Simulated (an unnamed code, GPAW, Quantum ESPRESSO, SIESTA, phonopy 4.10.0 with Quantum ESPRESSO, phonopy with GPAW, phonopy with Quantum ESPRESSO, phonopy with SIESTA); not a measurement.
# AgGeI3 (Pm-3m): frozen phonons in the unit cell

Aim: the zone-centre modes of AgGeI3 (Pm-3m) from the forces on displaced atoms, in more than one program.

Calculated with Quantum ESPRESSO 7.5; DFT LDA, scalar-relativistic, plane waves, JTH PAW pseudopotentials (first level).

The structure was built from a prototype and need not be the compound's stable phase.

**1. Set-up**

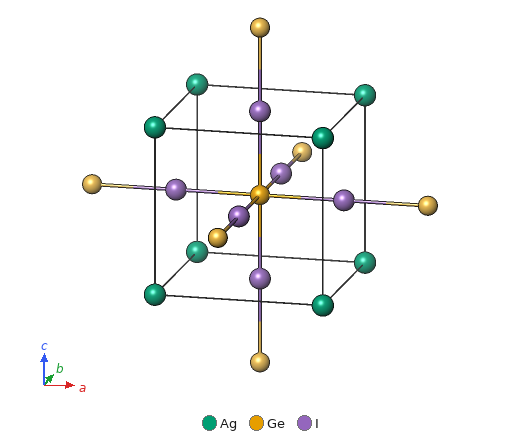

The starting structure, seen slightly off an axis (silver teal, germanium orange, iodine purple). Some periodic images of atoms are drawn too.

**2. A probe with smearing**

A cheap run with smearing and empty bands tells whether the crystal has a gap, which sets the smearing width and the k meshes later on.

This step: DFT LDA, scalar-relativistic, plane waves, PAW; PAW set soft_1 (unnamed code).

input.yaml

```yaml
crystal:
  lattice:
    - [6.076, 0.0, 0.0]
    - [0.0, 6.076, 0.0]
    - [0.0, 0.0, 6.076]
  atoms:
    - { symbol: Ag, position: [0.0, 0.0, 0.0] }
    - { symbol: Ge, position: [0.5, 0.5, 0.5] }
    - { symbol: I, position: [0.5, 0.5, 0.0] }
    - { symbol: I, position: [0.5, 0.0, 0.5] }
    - { symbol: I, position: [0.0, 0.5, 0.5] }
kpoints:
  mp_grid: { grid: [4, 4, 4] }
hamiltonian:
  xc: lda
  pseudopotentials: { kind: paw, paw: { folder: soft_1 }, xc_functional: pbe }
scf:
  occupations: { method: gaussian, width: 0.1 }
output:
  forces: true
  stress: true
  eigenvalues: true
```

Started as:

```bash
> dft run input.yaml --threads 4 --pin off --max-ram 9216MiB --backend cpu --events-out ev --progress --plain --runs-dir out
```

Numbers of over 12 decimals in the logs are rounded to 6 here.

What it wrote:

```text
Engine: dft, aarch64-unknown-linux-gnu
Pseudopotentials: kind: paw
Pseudopotential: Ag, paw, valence charge 19, recommended cutoff 420 eV (normal), soft_1/Ag.paw
Pseudopotential: Ge, paw, valence charge 14, recommended cutoff 420 eV (normal), soft_1/Ge.paw
Pseudopotential: I, paw, valence charge 17, recommended cutoff 420 eV (normal), soft_1/I.paw
Functional definition: SPW92
  exchange = slater_x
  correlation = pw_c
Crystal: 5 atoms, lattice volume = 224.312 Å³
Basis set: ecut = 420 eV, 4385 PW (Γ)
Bands: 51, of which v1, the nominal top of the filled ones, is band 42 counted from 1 (41 counted from 0)
Symmetry: 48 space group operations
Space group: Pm-3m (ITA 221), of the structure as read, at distance tolerance 6.1e-5 Å
k-points: 10 of 64
Non-local potential: Ag, projectors of the file, l = 0: 3, l = 1: 2, l = 2: 2, l = 3: 1
Non-local potential: Ge, projectors of the file, l = 0: 2, l = 1: 2, l = 2: 3, l = 3: 1
[...]
--- Forces (eV/Å), atoms counted from 1 ---
  atom   1  Ag    -0.00000000     0.00000000     0.00000000
  atom   2  Ge     0.00000000    -0.00000000    -0.00000000
  atom   3  I      0.00000000    -0.00000000     0.00000000
  atom   4  I      0.00000000    -0.00000000    -0.00000000
  atom   5  I      0.00000000    -0.00000000    -0.00000000
  max |Σ_I F_I| component: 6.13e-29 eV/Å
--- Stress (GPa, compression-positive) ---
       -3.853113       0.000000       0.000000
       -0.000000      -3.853113      -0.000000
        0.000000       0.000000      -3.853113
  P = ⅓ Tr σ = -3.8531 GPa (-38.531 kbar)
--- Band table (eV; the first three rows and the last of 10) ---
  k-point 0: bands = [... 38 lower, 2.4014, 2.4482, 2.4482, 2.4482, 3.2104, 8.3073, 8.3073, 8.3073, ... 3 higher]
  k-point 1: bands = [... 38 lower, 2.2240, 2.3476, 2.4618, 2.4618, 3.8302, 6.6404, 7.7472, 8.1515, ... 3 higher]
  k-point 2: bands = [... 38 lower, 2.2968, 2.4968, 2.4968, 2.6165, 3.9265, 5.2922, 6.9076, 8.2293, ... 3 higher]
  k-point 9: bands = [... 38 lower, 3.0507, 3.0507, 3.0507, 3.3484, 3.5666, 4.3026, 4.3026, 4.3026, ... 3 higher]
[key lines of the parts left out:]
SCF converged after 10 iterations
Free energy (F): -33739.480976 eV
Fermi energy:    3.301163 eV
```

Elapsed: 3.1 s, on 4 threads of Arm Neoverse V1, shared host; peak memory 0.6 GiB; 9.6 s of CPU time.

Numbers from this step:

| Quantity | Value |
| --- | --- |
| pressure | -3.853 GPa |
| volume per atom | 44.86 Å³ |
| gap on the k-mesh | 0 eV |

No gap opens on this mesh, so smearing is kept; the start stands at -3.9 GPa.

**3. The level's own cell, Quantum ESPRESSO LDA**

A level has its own equilibrium cell, which is sought here; levels that aren't relaxed below take the first one's cell. Plane waves with JTH PAW potentials: the basis doesn't move with the atoms and converges with the cutoff.

This step: DFT LDA, scalar-relativistic, plane waves, JTH PAW pseudopotentials (Quantum ESPRESSO 7.5).

relax.py

```python
import os
import numpy as np
from ase.io import read, write
from ase.calculators.espresso import Espresso, EspressoProfile
from ase.constraints import FixSymmetry
from ase.optimize import BFGS
from ase.filters import FrechetCellFilter

def calculator(label):
    return Espresso(profile=EspressoProfile(command='mpirun -n 4 pw.x -nk 4', pseudo_dir=os.path.abspath('pseudo')), directory=label,
                    pseudopotentials={'Ag': 'Ag.upf', 'Ge': 'Ge.upf', 'I': 'I.upf'}, kpts=(6, 6, 6),
                    input_data=dict(ecutwfc=68.0, ecutrho=340.0, occupations='smearing', smearing='fd', degauss=0.00735, conv_thr=1e-10,
                                    mixing_beta=0.7, electron_maxstep=200, tprnfor=True, tstress=True, disk_io='none'))

atoms = read('POSCAR')
atoms.set_constraint(FixSymmetry(atoms, symprec=1e-3))
atoms.calc = calculator('relax')
opt = BFGS(FrechetCellFilter(atoms), trajectory='relax.traj')
if not opt.run(fmax=0.002, steps=80):
    raise RuntimeError('relaxation not converged')
print('cell', atoms.cell.cellpar().round(4), 'volume per atom', round(atoms.get_volume() / len(atoms), 4))
```

POSCAR

```
Ag Ge I 
 1.0000000000000000
     6.0759999999999996    0.0000000000000000    0.0000000000000000
     0.0000000000000000    6.0759999999999996    0.0000000000000000
     0.0000000000000000    0.0000000000000000    6.0759999999999996
 Ag  Ge  I  
   1   1   3
Direct
  0.0000000000000000  0.0000000000000000  0.0000000000000000
  0.5000000000000000  0.5000000000000000  0.5000000000000000
  0.5000000000000000  0.5000000000000000  0.0000000000000000
  0.5000000000000000  0.0000000000000000  0.5000000000000000
  0.0000000000000000  0.5000000000000000  0.5000000000000000
```

Started as:

```bash
> python relax.py
```

What it wrote:

```text
[clock times left out]
Step          Energy          fmax
BFGS:    0   -23903.828239        1.112894
BFGS:    1   -23903.880466        1.086743
BFGS:    2   -23904.416314        0.687247
BFGS:    3   -23904.668188        0.130880
BFGS:    4   -23904.674683        0.031482
BFGS:    5   -23904.675224        0.000345
cell [ 5.5488  5.5488  5.5488 90.     90.     90.    ] volume per atom 34.1686
```

The steps of the relaxation:

```tsv
step	energy less that of the first step (eV)	volume (Å³)
1	0.0000	224.31
2	-0.0522	222.18
3	-0.5881	197.06
4	-0.8399	174.78
5	-0.8464	169.91
6	-0.8470	170.84
```

```tsv
conventional cell, symmetrised	before	after	change
a (Å)	6.076	5.549	-8.7 %
b (Å)	6.076	5.549	-8.7 %
c (Å)	6.076	5.549	-8.7 %
volume (Å³/atom)	44.86	34.17	-23.8 %
```

Final coordinates:

```
CELL_PARAMETERS angstrom
5.54880 0.00000 0.00000
0.00000 5.54880 0.00000
0.00000 0.00000 5.54880
ATOMIC_POSITIONS crystal
Ag 0.00000 0.00000 0.00000
Ge 0.50000 0.50000 0.50000
I 0.50000 0.50000 0.00000
I 0.50000 0.00000 0.50000
I 0.00000 0.50000 0.50000
```

Worked out from the results:

| Item | Value |
| --- | --- |
| volume per atom | 34.17 Å³ |

The cutoff is raised for this step, since the stress converges more slowly than the forces and a low one would shrink the cell.

**4. Displaced cells, Quantum ESPRESSO LDA (own cell)**

At the zone centre all cells move alike, so single atoms of the unit cell are moved, by 0.01 Å along the few directions that symmetry leaves unlike.

forces.py

```python
import os
import numpy as np
from ase.io import read, write
from ase.calculators.espresso import Espresso, EspressoProfile
from glob import glob

def calculator(label):
    return Espresso(profile=EspressoProfile(command='mpirun -n 4 pw.x -nk 4', pseudo_dir=os.path.abspath('pseudo')), directory=label,
                    pseudopotentials={'Ag': 'Ag.upf', 'Ge': 'Ge.upf', 'I': 'I.upf'}, kpts=(6, 6, 6),
                    input_data=dict(ecutwfc=50.0, ecutrho=250.0, occupations='smearing', smearing='fd', degauss=0.00735, conv_thr=1e-10,
                                    mixing_beta=0.7, electron_maxstep=200, tprnfor=True, tstress=False, disk_io='none'))

forces = []
for name in sorted(glob('POSCAR-*')):
    atoms = read(name, format='vasp')
    atoms.calc = calculator(name.replace('POSCAR', 'disp'))
    forces.append(atoms.get_forces())
    print(name, 'energy', round(atoms.get_potential_energy(), 6), 'eV  largest force', round(float(abs(forces[-1]).max()), 5), 'eV/A', flush=True)
np.save('forces.npy', np.array(forces))
```

POSCAR

```
Ag Ge I 
 1.0000000000000000
     5.5488003999999975    0.0000000000000000    0.0000000000000000
     0.0000000000000000    5.5488003999999975    0.0000000000000000
     0.0000000000000000    0.0000000000000000    5.5488003999999975
 Ag  Ge  I  
   1   1   3
Direct
  0.0000000000000000  0.0000000000000000  0.0000000000000000
  0.5000000000000000  0.5000000000000000  0.5000000000000000
  0.5000000000000000  0.5000000000000000  0.0000000000000000
  0.5000000000000000  0.0000000000000000  0.5000000000000000
  0.0000000000000000  0.5000000000000000  0.5000000000000000
```

displace.py

```python
import phonopy
from phonopy.interface.calculator import read_crystal_structure, write_supercells_with_displacements

cell, info = read_crystal_structure('POSCAR', interface_mode='vasp')
ph = phonopy.Phonopy(cell, supercell_matrix=[1, 1, 1], primitive_matrix='P')
ph.generate_displacements(distance=0.01)
write_supercells_with_displacements('vasp', ph.supercell, ph.supercells_with_displacements)
ph.save('phonopy_disp.yaml')
print(len(ph.supercells_with_displacements), 'displaced supercells of', len(ph.supercell), 'atoms')
```

Started as:

```bash
> python displace.py
> python forces.py
```

What it wrote:

```text
POSCAR-001 energy -23904.669127 eV  largest force 0.01304 eV/A
POSCAR-002 energy -23904.669048 eV  largest force 0.01545 eV/A
POSCAR-003 energy -23904.668962 eV  largest force 0.02946 eV/A
```

Hardware: 4 MPI ranks.

The largest force components lie between 0.013 and 0.029 eV/Å. The forces are taken at 50 Ry, well under the cutoff of the relaxation, so they carry a larger basis error.

**5. Force constants by phonopy, Quantum ESPRESSO LDA (own cell)**

Forces over shifts give the constants, symmetry fills in the rest, and the drift of the forces is removed so that the acoustic modes vanish at Γ.

phonons.py

```python
import numpy as np
import phonopy

ph = phonopy.load('phonopy_disp.yaml', produce_fc=False, is_nac=False)
f = np.load('forces.npy')
ph.forces = f - f.mean(axis=1, keepdims=True)
ph.produce_force_constants()
ph.symmetrize_force_constants()
ph.run_qpoints([[0, 0, 0]])
print('THz', np.round(ph.qpoints.frequencies[0], 3))
ph.set_irreps([0, 0, 0], degeneracy_tolerance=0.05)
ph.show_irreps()
```

Started as:

```bash
> python phonons.py
```

What it wrote:

```text
THz [-2.078 -2.078 -2.078 -1.042 -1.042 -1.042 -0.92  -0.92  -0.92  -0.
 -0.     0.     3.4    3.4    3.4  ]

-------------------------------
  Irreducible representations
-------------------------------
q-point: [0. 0. 0.]
Point group: m-3m
Point group at q-point: m-3m

Original rotation matrices:

     1         2         3         4         5         6
 --------  --------  --------  --------  --------  --------
  1  0  0  -1  0  0   0 -1  0   0  1  0  -1  0  0   1  0  0
  0  1  0   0 -1  0   1  0  0  -1  0  0   0 -1  0   0  1  0
  0  0  1   0  0 -1   0  0  1   0  0 -1   0  0  1   0  0 -1

     7         8         9        10        11        12
 --------  --------  --------  --------  --------  --------
  0  1  0   0 -1  0   1  0  0  -1  0  0   0 -1  0   0  1  0
 -1  0  0   1  0  0   0 -1  0   0  1  0  -1  0  0   1  0  0
  0  0  1   0  0 -1   0  0 -1   0  0  1   0  0 -1   0  0  1

    13        14        15        16        17        18
 --------  --------  --------  --------  --------  --------
 -1  0  0   1  0  0   0  1  0   0 -1  0   0  0  1   0  0 -1
  0  1  0   0 -1  0   1  0  0  -1  0  0   1  0  0  -1  0  0
  0  0 -1   0  0  1   0  0 -1   0  0  1   0  1  0   0 -1  0

    19        20        21        22        23        24
 --------  --------  --------  --------  --------  --------
  0  0  1   0  0 -1   0  0  1   0  0 -1   0  0  1   0  0 -1
  0 -1  0   0  1  0  -1  0  0   1  0  0   0  1  0   0 -1  0
  1  0  0  -1  0  0   0 -1  0   0  1  0  -1  0  0   1  0  0

    25        26        27        28        29        30
 --------  --------  --------  --------  --------  --------
  0  0 -1   0  0  1   0  0 -1   0  0  1   0  0 -1   0  0  1
  1  0  0  -1  0  0   0 -1  0   0  1  0  -1  0  0   1  0  0
  0 -1  0   0  1  0  -1  0  0   1  0  0   0  1  0   0 -1  0

    31        32        33        34        35        36
 --------  --------  --------  --------  --------  --------
  0  0 -1   0  0  1   0  1  0   0 -1  0   1  0  0  -1  0  0
[...]
37        38        39        40        41        42
 --------  --------  --------  --------  --------  --------
[...]
43        44        45        46        47        48
 --------  --------  --------  --------  --------  --------
[...]
Transformation matrix:

 1.000  0.000  0.000
 0.000  1.000  0.000
 0.000  0.000  1.000

Rotation matrices after transformation matrix:

     E         i        C4        S4       C4^2       sgh
 --------  --------  --------  --------  --------  --------
[...]
C4        S4       C4^2       sgh       C2        sgd
 --------  --------  --------  --------  --------  --------
[...]
C4^2       sgh       C2        sgd       C3        S6
 --------  --------  --------  --------  --------  --------
[...]
C2        sgd       C3        S6        C4        S4
 --------  --------  --------  --------  --------  --------
[...]
C3        S6        C2        sgd       C3        S6
 --------  --------  --------  --------  --------  --------
[...]
C4        S4        C3        S6        C4        S4
 --------  --------  --------  --------  --------  --------
[...]
0  1  0   0 -1  0   0  0  1   0  0 -1   0  0  1   0  0 -1
  1  0  0  -1  0  0   1  0  0  -1  0  0   0 -1  0   0  1  0

    C3        S6        C2        sgd       C3        S6
 --------  --------  --------  --------  --------  --------
  0 -1  0   0  1  0  -1  0  0   1  0  0   0 -1  0   0  1  0
  0  0  1   0  0 -1   0  0  1   0  0 -1   0  0 -1   0  0  1
 -1  0  0   1  0  0   0  1  0   0 -1  0   1  0  0  -1  0  0

    C2        sgd       C3        S6        C4        S4
 --------  --------  --------  --------  --------  --------
 -1  0  0   1  0  0   0  1  0   0 -1  0   1  0  0  -1  0  0
  0  0 -1   0  0  1   0  0 -1   0  0  1   0  0 -1   0  0  1
  0 -1  0   0  1  0  -1  0  0   1  0  0   0  1  0   0 -1  0

Character table:

  1 (  -2.078): T1u
    ( 3,   0.0) ( 3, 180.0) ( 1,   0.0) ( 1, 180.0) ( 1, 180.0) ( 1,   0.0)
    ( 1,   0.0) ( 1, 180.0) ( 1, 180.0) ( 1,   0.0) ( 1, 180.0) ( 1,   0.0)
    ( 1, 180.0) ( 1,   0.0) ( 1, 180.0) ( 1,   0.0) ( 0,   0.0) ( 0,   0.0)
    ( 1, 180.0) ( 1,   0.0) ( 0,   0.0) ( 0,   0.0) ( 1,   0.0) ( 1, 180.0)
    ( 0,   0.0) ( 0,   0.0) ( 1, 180.0) ( 1,   0.0) ( 0,   0.0) ( 0,   0.0)
    ( 1,   0.0) ( 1, 180.0) ( 0,   0.0) ( 0,   0.0) ( 1,   0.0) ( 1, 180.0)
    ( 0,   0.0) ( 0,   0.0) ( 1, 180.0) ( 1,   0.0) ( 0,   0.0) ( 0,   0.0)
    ( 1, 180.0) ( 1,   0.0) ( 0,   0.0) ( 0,   0.0) ( 1,   0.0) ( 1, 180.0)

  4 (  -1.042): T1u
    ( 3,   0.0) ( 3, 180.0) ( 1,   0.0) ( 1, 180.0) ( 1, 180.0) ( 1,   0.0)
    ( 1,   0.0) ( 1, 180.0) ( 1, 180.0) ( 1,   0.0) ( 1, 180.0) ( 1,   0.0)
    ( 1, 180.0) ( 1,   0.0) ( 1, 180.0) ( 1,   0.0) ( 0,   0.0) ( 0,   0.0)
    ( 1, 180.0) ( 1,   0.0) ( 0,   0.0) ( 0,   0.0) ( 1,   0.0) ( 1, 180.0)
    ( 0,   0.0) ( 0,   0.0) ( 1, 180.0) ( 1,   0.0) ( 0,   0.0) ( 0,   0.0)
    ( 1,   0.0) ( 1, 180.0) ( 0,   0.0) ( 0,   0.0) ( 1,   0.0) ( 1, 180.0)
    ( 0,   0.0) ( 0,   0.0) ( 1, 180.0) ( 1,   0.0) ( 0,   0.0) ( 0,   0.0)
    ( 1, 180.0) ( 1,   0.0) ( 0,   0.0) ( 0,   0.0) ( 1,   0.0) ( 1, 180.0)

  7 (  -0.920): T2u
[...]
10 (  -0.000): T1u
[...]
13 (   3.400): T1u
    ( 3,   0.0) ( 3, 180.0) ( 1,   0.0) ( 1, 180.0) ( 1, 180.0) ( 1,   0.0)
    ( 1,   0.0) ( 1, 180.0) ( 1, 180.0) ( 1,   0.0) ( 1, 180.0) ( 1,   0.0)
    ( 1, 180.0) ( 1,   0.0) ( 1, 180.0) ( 1,   0.0) ( 0,   0.0) ( 0,   0.0)
    ( 1, 180.0) ( 1,   0.0) ( 0,   0.0) ( 0,   0.0) ( 1,   0.0) ( 1, 180.0)
    ( 0,   0.0) ( 0,   0.0) ( 1, 180.0) ( 1,   0.0) ( 0,   0.0) ( 0,   0.0)
    ( 1,   0.0) ( 1, 180.0) ( 0,   0.0) ( 0,   0.0) ( 1,   0.0) ( 1, 180.0)
    ( 0,   0.0) ( 0,   0.0) ( 1, 180.0) ( 1,   0.0) ( 0,   0.0) ( 0,   0.0)
    ( 1, 180.0) ( 1,   0.0) ( 0,   0.0) ( 0,   0.0) ( 1,   0.0) ( 1, 180.0)
```

Worked out from the results:

| Property | Result |
| --- | --- |
| highest optical zone-centre mode (no LO-TO term) | 113.4 cm⁻¹ |
| lowest optical zone-centre mode | -69.31 cm⁻¹ |

No LO-TO term; unit eigenvectors of the mass-weighted matrix. The modes at Γ (shares of kinetic energy by element, %) (negative means imaginary):

```tsv
mode	frequency (cm⁻¹)	symmetry	Ag %	Ge %	I %
1	-69.3	T1u	64	4	31
2	-69.3	T1u	64	4	31
3	-69.3	T1u	64	4	31
4	-34.8	T1u	16	67	17
5	-34.8	T1u	16	67	17
6	-34.8	T1u	16	67	17
7	-30.7	T2u	0	0	100
8	-30.7	T2u	0	0	100
9	-30.7	T2u	0	0	100
10	0.0	T1u	19	13	68
11	0.0	T1u	19	13	68
12	0.0	T1u	19	13	68
13	113.4	T1u	0	16	84
14	113.4	T1u	0	16	84
15	113.4	T1u	0	16	84
```

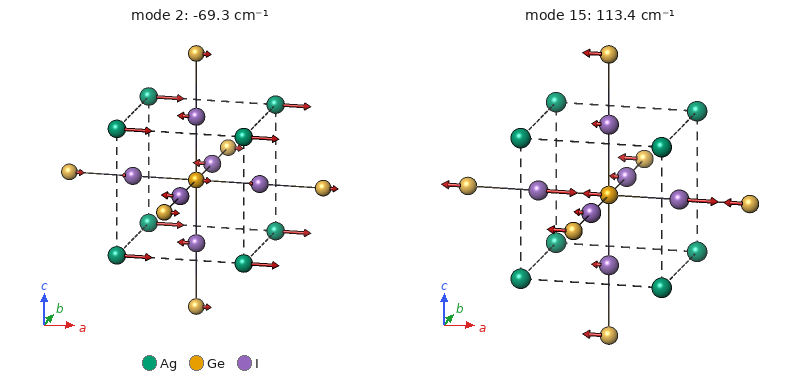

Displacement patterns of modes 2 and 15 at Γ; arrows are exaggerated. Some periodic images of atoms are drawn too.

The lowest optical mode at Γ is imaginary, 69i cm⁻¹.

**6. Relaxing the cell, GPAW LDA**

A level has its own equilibrium cell, which is sought here; levels that aren't relaxed below take the first one's cell. Plane waves don't move with the atoms and converge with the cutoff; the PAW setups add fixed atomic parts.

This step: DFT LDA, scalar-relativistic, plane waves, GPAW PAW setups (GPAW 26.7.0).

relax.py

```python
import os
import numpy as np
from ase.io import read, write
from gpaw import GPAW, PW, FermiDirac
from ase.constraints import FixSymmetry
from ase.optimize import BFGS
from ase.filters import FrechetCellFilter

def calculator(label):
    return GPAW(mode=PW(650), xc='LDA', kpts={'size': (6, 6, 6), 'gamma': True}, occupations=FermiDirac(0.1),
                convergence={'forces': 1e-4, 'density': 1e-7}, maxiter=200, txt=label + '.txt')

atoms = read('POSCAR')
atoms.set_constraint(FixSymmetry(atoms, symprec=1e-3))
atoms.calc = calculator('relax')
opt = BFGS(FrechetCellFilter(atoms), trajectory='relax.traj')
if not opt.run(fmax=0.002, steps=80):
    raise RuntimeError('relaxation not converged')
print('cell', atoms.cell.cellpar().round(4), 'volume per atom', round(atoms.get_volume() / len(atoms), 4))
```

POSCAR is that of step 4.

Started as:

```bash
> mpirun -n 4 gpaw python relax.py
```

What it wrote:

```text
[clock times left out]
Step          Energy          fmax
BFGS:    0      -13.819507        0.008889
BFGS:    1      -13.819515        0.008428
BFGS:    2      -13.819559        0.000090
cell [ 5.5515  5.5515  5.5515 90.     90.     90.    ] volume per atom 34.2189
cell [ 5.5515  5.5515  5.5515 90.     90.     90.    ] volume per atom 34.2189
cell [ 5.5515  5.5515  5.5515 90.     90.     90.    ] volume per atom 34.2189
cell [ 5.5515  5.5515  5.5515 90.     90.     90.    ] volume per atom 34.2189
```

Hardware: 4 MPI ranks.

Little changed from the start: no atom moved by 0.005 Å and no cell edge by 0.1 %.

Worked out from the results:

```
volume per atom : 34.22 Å³
```

Its volume is 0.1 % above that of the first level. The cutoff is raised for this step, since the stress converges more slowly than the forces and a low one would shrink the cell.

**7. Displaced cells, GPAW LDA (own cell)**

forces.py

```python
import os
import numpy as np
from ase.io import read, write
from gpaw import GPAW, PW, FermiDirac
from glob import glob
from ase.parallel import parprint, world

def calculator(label):
    return GPAW(mode=PW(500), xc='LDA', kpts={'size': (6, 6, 6), 'gamma': True}, occupations=FermiDirac(0.1),
                convergence={'forces': 1e-4, 'density': 1e-7}, maxiter=200, txt=label + '.txt')

forces = []
for name in sorted(glob('POSCAR-*')):
    atoms = read(name, format='vasp')
    atoms.calc = calculator(name.replace('POSCAR', 'disp'))
    forces.append(atoms.get_forces())
    parprint(name, 'energy', round(atoms.get_potential_energy(), 6), 'eV  largest force', round(float(abs(forces[-1]).max()), 5), 'eV/A', flush=True)
if world.rank == 0:
    np.save('forces.npy', np.array(forces))
```

POSCAR

```
Ag Ge I 
 1.0000000000000000
     5.5515219999999967    0.0000000000000000    0.0000000000000000
     0.0000000000000000    5.5515219999999967    0.0000000000000000
     0.0000000000000000    0.0000000000000000    5.5515219999999967
 Ag  Ge  I  
   1   1   3
Direct
  0.0000000000000000  0.0000000000000000  0.0000000000000000
  0.5000000000000000  0.5000000000000000  0.5000000000000000
  0.5000000000000000  0.5000000000000000  0.0000000000000000
  0.5000000000000000  0.0000000000000000  0.5000000000000000
  0.0000000000000000  0.5000000000000000  0.5000000000000000
```

displace.py is that of step 4.

Started as:

```bash
> python displace.py
> mpirun -n 4 gpaw python forces.py
```

What it wrote:

```text
POSCAR-001 energy -13.800893 eV  largest force 0.01302 eV/A
POSCAR-002 energy -13.800807 eV  largest force 0.01668 eV/A
POSCAR-003 energy -13.800721 eV  largest force 0.03031 eV/A
```

Numbers from this step:

| Quantity | Value |
| --- | --- |
| net force left over, by displaced cell | 0, 0, 0 eV/Å |

The largest force components lie between 0.013 and 0.030 eV/Å.

[end of part 1 of 3]

[Host names and launcher messages were left out of these logs when they were recorded.]

[Logs are printed without paths, hosts, clocks, repeated set-up lines and the standing remarks that a program may print on its own settings, such as how far it seeks lower states.]

[Hosts, paths, dates, database ids (printed as entryN), source tags and the programs' standing remarks are cut or masked in the printed files.]
